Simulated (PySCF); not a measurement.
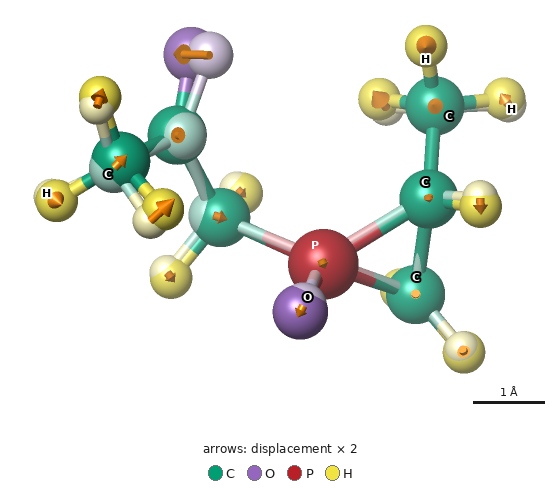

A relaxation of C₆H₁₁O₂P. The starting structure is drawn faded, the final one solid; orange arrows show the displacements, magnified 2 times. The two geometries are superimposed by the best rigid fit.

Style: ball-and-stick. Shown at a tilt.

The start comes from GFN2-xTB. Its atoms were then displaced at random by about 0.01 Å.

These are results of PBE0-D3(BJ)/def2-SVP geometry optimisation, gas phase in PySCF 2.14.0, density-fitted response routines, not measurements. 

Which element moves most?

Oxygen: up to 0.41 Å, against 0.24 Å for hydrogen.

Describe the change and its energy.

The energy falls by 0.336 eV in 9 geometry steps. An O atom moves most after the best rigid fit: 0.41 Å. Largest moves by element: O 0.41 Å, H 0.24 Å, C 0.13 Å, P 0.07 Å. Among the contacts that change: C–H 1.043 → 1.102 Å, C–P 1.873 → 1.826 Å, C–H 1.063 → 1.102 Å, O–P 1.458 → 1.497 Å. Bond angles that change, for instance: C–C–P 102.7° → 110.3°, C–C–H 116.0° → 111.6°, C–C–C 116.8° → 121.1°.

Timing: the PBE0-D3(BJ)/def2-SVP geometry optimisation behind this (20 atoms in its input) needed 1.9 min of wall time on one thread of Intel Xeon 6975P-C, with a peak memory of 0.79 GiB. The host was shared with other jobs.
